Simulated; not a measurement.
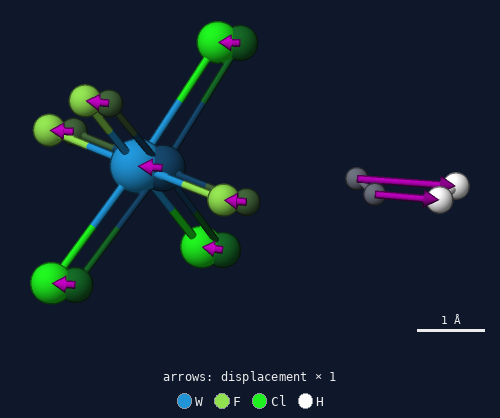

This is a relaxation of WH$_{2}$Cl$_{3}$F$_{3}$. The starting structure is drawn faded, the final one solid; purple arrows show the displacements, at their true length. The two geometries are superimposed by the best rigid fit.

Style: ball-and-stick. Shown face on.

The run was meant to prepare an end point of a later path (reaction) calculation, from a guessed geometry; whether the relaxed structure still is that end point isn't judged here.

Theory: RHF/def2-SVP.

Input
```yaml
crystal:
  periodic: [false, false, false]
  atoms:
    - { symbol: W, position_ang: [-0.095087, 0.046348, -0.144] }
    - { symbol: F, position_ang: [0.026709, -0.04859, 1.684618] }
    - { symbol: Cl, position_ang: [2.176679, 0.17254, -0.380855] }
    - { symbol: F, position_ang: [-0.111131, 1.880111, 0.018318] }
    - { symbol: Cl, position_ang: [-2.382141, 0.126194, 0.034161] }
    - { symbol: Cl, position_ang: [-0.147674, -2.210672, -0.408069] }
    - { symbol: F, position_ang: [-0.258733, 0.270248, -1.952999] }
    - { symbol: H, position_ang: [1.615202, -1.660587, 1.543588] }
    - { symbol: H, position_ang: [1.472876, -1.523492, 2.222439] }
basis:
  gaussian: { orbitals: def2-SVP }
hamiltonian:
  xc: hf
relax:
  f_tol: 0.03
  max_steps: 50
output:
  orbitals: {}
```

Command:
```bash
dft run input.yaml --threads 4 --pin off --max-ram 5120MiB --backend cpu --events-out ev --progress --plain --runs-dir out
```

Question: What happened in the run?

Answer: The atom that moves furthest after the best rigid fit is H8 (1.50 Å). By element the largest moves are H 1.50 Å, W 0.38 Å, F 0.37 Å, Cl 0.36 Å. Among the contacts that change: W1–H8 2.947 → 4.828 Å, H8–H9 0.707 → 0.747 Å, W1–F2 1.835 → 1.829 Å, W1–Cl5 2.295 → 2.291 Å. Among the angles between lasting bonds that change: F2–W1–Cl6 93.8° → 90.9°, F2–W1–F7 175.7° → 178.2°, F4–W1–Cl6 177.6° → 179.9°. The energy falls by 0.469 eV in 10 geometry steps. Largest force component: 1.5 eV/Å at the start, 0.012 eV/Å at the end. The run took 24 s on 4 threads of Arm Neoverse V1 (shared host), peak memory 0.39 GiB.

Limits of the set-up: Hartree-Fock leaves out electron correlation.
